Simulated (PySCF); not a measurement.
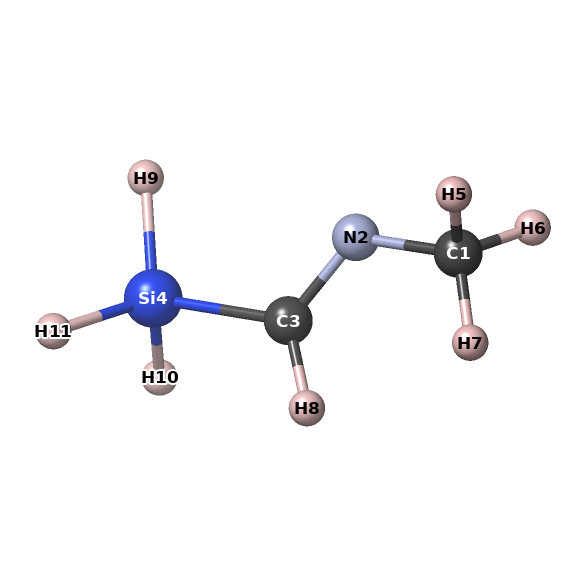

The geometry was computed by an optimisation with GFN2-xTB. No frequency run is at hand to confirm it as a minimum. Properties computed with delta-SCF UKS SCAN, pcX-2 on the ionised atom, pcseg-1 elsewhere, spin-free X2C (PySCF 2.14.0).

Give the core-electron binding energies (to vacuum; p and d levels without spin–orbit splitting) of C1 1s, N2 1s, C3 1s, Si4 1s, Si4 2p.

```csv
atom,level,binding energy (eV)
C1,1s,291.4
N2,1s,404.7
C3,1s,291.1
Si4,1s,1846.3
Si4,2p,106.8
```

The geometry is semi-empirical. Around Si such bond lengths and angles can be off by a tenth of an ångström or more and by several degrees, and values that hang on the shape move with them.

Time and hardware: the PySCF run behind this (11 atoms in its input) took 26 s on one thread (processor not recorded).
